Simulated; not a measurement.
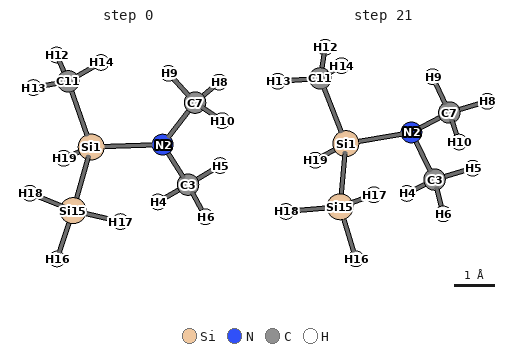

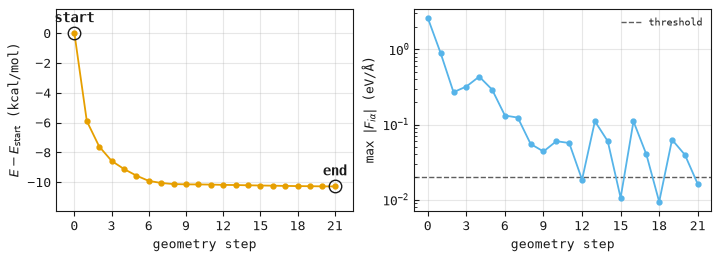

First and last geometry of a relaxation of C3H13NSi2, with the history of the run. A ball-and-stick model, seen at a tilt.

The run prepares the start of a later molecular dynamics calculation, from a guessed geometry.

Level of theory: RKS LDA/STO-3G.

Input
```yaml
crystal:
  periodic: [false, false, false]
  atoms:
    - { symbol: Si, position_ang: [0.0, 0.0, 0.0] }
    - { symbol: "N", position_ang: [0.0, 0.0, 1.82] }
    - { symbol: C, position_ang: [-1.2162, -0.3762, 2.555] }
    - { symbol: H, position_ang: [-1.8642, -0.9999, 1.9045] }
    - { symbol: H, position_ang: [-0.9378, -0.9533, 3.4614] }
    - { symbol: H, position_ang: [-1.7663, 0.5401, 2.8549] }
    - { symbol: C, position_ang: [1.2162, 0.3762, 2.555] }
    - { symbol: H, position_ang: [1.4641, -0.4163, 3.2916] }
    - { symbol: H, position_ang: [2.0585, 0.4943, 1.8418] }
    - { symbol: H, position_ang: [1.0457, 1.3351, 3.0874] }
    - { symbol: C, position_ang: [1.7634, 0.0, -0.6227] }
    - { symbol: H, position_ang: [2.1111, -1.0463, -0.7509] }
    - { symbol: H, position_ang: [1.8119, 0.5276, -1.5981] }
    - { symbol: H, position_ang: [2.4154, 0.5187, 0.1108] }
    - { symbol: Si, position_ang: [-1.0456, 1.8115, -0.7393] }
    - { symbol: H, position_ang: [-2.4302, 1.478, -1.0607] }
    - { symbol: H, position_ang: [-1.0215, 2.8436, 0.2931] }
    - { symbol: H, position_ang: [-0.3743, 2.3069, -1.9374] }
    - { symbol: H, position_ang: [-0.6877, -1.1914, -0.4862] }
basis:
  gaussian: { orbitals: STO-3G }
hamiltonian:
  xc: lda
relax:
  f_tol: 0.02
  max_steps: 40
output:
  orbitals: {}
```

Launched with:
```bash
dft run input.yaml --threads 1 --pin off --max-ram 2048MiB --backend cpu --events-out ev --progress --plain --runs-dir out
```

### What do the curves and the structures tell?

It converged. Over 21 geometry steps the energy falls by 10.3 kcal/mol. Largest force component: 2.6 eV/Å at the start, 0.016 eV/Å at the end. The forces were under the threshold at step 12 (counted from 0), but the run went on from there. H16 moves most after the best rigid fit: 1.14 Å. Largest moves by element: H 1.14 Å, N 0.48 Å, Si 0.33 Å, C 0.30 Å. Some distances before and after: Si1–N2 1.820 → 1.779 Å, Si1–Si15 2.218 → 2.257 Å, N2–C3 1.470 → 1.483 Å, C11–H12 1.110 → 1.098 Å. Bond angles that change, for instance: C3–N2–C7 120.0° → 109.6°, Si1–N2–C3 120.0° → 113.4°, Si1–N2–C7 120.0° → 114.0°. Among other motions, groups turn about Si1–C11 by about 35°, Si1–Si15 by about 35°.

Limits of the set-up: STO-3G is a minimal basis, so the numbers are rough.

The LDA/STO-3G relaxation behind this (19 atoms in its input) took 2.3 min of wall time on one thread of Arm Neoverse N1, with a peak memory of 0.14 GiB. The host was shared, and the program was a development build.
